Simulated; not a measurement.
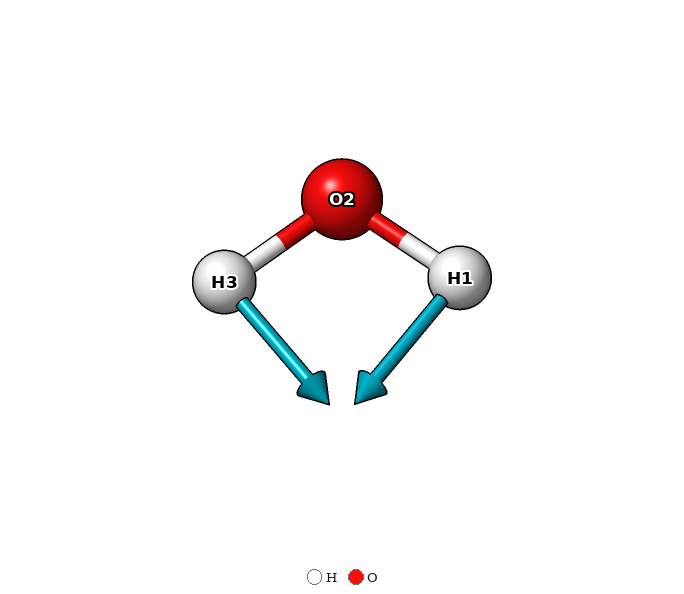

The arrows show one normal mode. Harmonic vibrations computed with RKS PBE0-D4/def2-TZVP at a stationary point of the same level.

### Describe the motion.

Mostly H–O–H bending.

### At what wavenumber does it lie?

1623 cm⁻¹; it is mode 1 of 3 counted from the lowest.

Run time: the PBE0-D4/def2-TZVP vibrational analysis behind this (3 atoms in its input) took 0.65 s (wall time) on 4 threads of Intel Xeon Platinum 8375C. The host was shared, and the program was a development build.
